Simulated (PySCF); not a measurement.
# C7H11FOSi: what the fields show

```yaml
atoms:
  - { symbol: C, position_ang: [-2.8531, -1.0351, 0.5941] }
  - { symbol: C, position_ang: [-2.1415, 0.0365, 0.2394] }
  - { symbol: C, position_ang: [-2.7415, 1.4104, 0.2007] }
  - { symbol: C, position_ang: [-0.7466, -0.0814, -0.1258] }
  - { symbol: C, position_ang: [0.1667, 0.8398, -0.4930] }
  - { symbol: F, position_ang: [-0.0251, 2.1772, -0.6177] }
  - { symbol: Si, position_ang: [1.5725, -0.3912, -0.7909] }
  - { symbol: O, position_ang: [2.7938, -0.5089, 0.2588] }
  - { symbol: C, position_ang: [4.0302, 0.1459, 0.2696] }
  - { symbol: C, position_ang: [0.0519, -1.3716, -0.1756] }
  - { symbol: H, position_ang: [-2.4236, -2.0208, 0.6232] }
  - { symbol: H, position_ang: [-3.8921, -0.9569, 0.8656] }
  - { symbol: H, position_ang: [-2.2043, 2.0739, 0.8763] }
  - { symbol: H, position_ang: [-2.6600, 1.8283, -0.8015] }
  - { symbol: H, position_ang: [-3.7891, 1.3842, 0.4892] }
  - { symbol: H, position_ang: [2.0101, -0.5109, -2.1795] }
  - { symbol: H, position_ang: [3.8961, 1.2182, 0.4225] }
  - { symbol: H, position_ang: [4.5609, -0.0114, -0.6716] }
  - { symbol: H, position_ang: [4.6183, -0.2655, 1.0902] }
  - { symbol: H, position_ang: [-0.3688, -2.0933, -0.8714] }
  - { symbol: H, position_ang: [0.1365, -1.8503, 0.7968] }
```

Geometry: GFN2-xTB.

These are results of PBE0/pcSseg-1, SCF density, gas phase, non-relativistic in PySCF 2.14.0, not measurements.

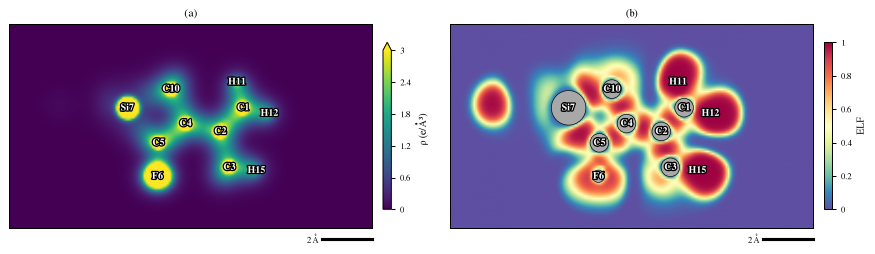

Figure 1. (a) electron density; (b) electron localisation function on the plane of atoms C2, C1 and H12. Grey discs cover the atomic cores in the ELF map.

Describe what can be read from this map.

Atoms in the plane: C, F, Si and H. C–C (1.33 Å): ρ at the midpoint is about 2.3 e/Å³; the ELF peaks at about 0.95 between the atoms: a multiple bond. C–F (1.36 Å): ρ is about 2.2 e/Å³ halfway, with its minimum of 1.7 e/Å³ about 0.5 Å from C; the ELF peaks at about 0.85 between the atoms, as expected for a polar covalent bond. C–Si (1.89 Å): ρ at the midpoint is about 0.88 e/Å³; the ELF peaks at about 0.95 between the atoms, as expected for localised, covalent bonding. C–H (1.08 Å): the density is about 2 e/Å³ at the midpoint; the ELF climbs to about 1 towards the hydrogen, as it does in any bond to H (an ordinary covalent bond to hydrogen). C–C (1.45 Å): the density is about 1.9 e/Å³ at the midpoint; the ELF peaks at about 0.95 between the atoms, as expected for localised, covalent bonding. The ELF also peaks beside F6, away from the bonds: lone-pair regions.

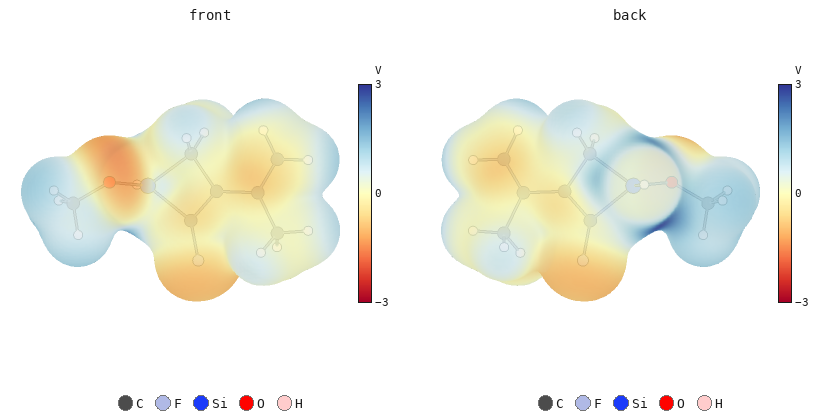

Figure 2. The molecular electrostatic potential painted on the density surface at 0.004 e/bohr³, seen from the front and from behind; the colour scale runs from red (negative) to blue (positive).

Which sites attract a positive test charge, and which a negative one?

A positive charge is drawn to the negative regions and a negative charge to the positive ones. The most negative region (about −1.3 V) lies over O8, the most positive (about +2.5 V) over Si7. O8 is a likely acceptor of a hydrogen bond.

The PBE0/pcSseg-1 NMR shielding run behind this (21 atoms in its input) took 70 s (wall time) on one thread of Arm Neoverse V1, with a peak memory of 1.1 GiB. The host was shared with other jobs.
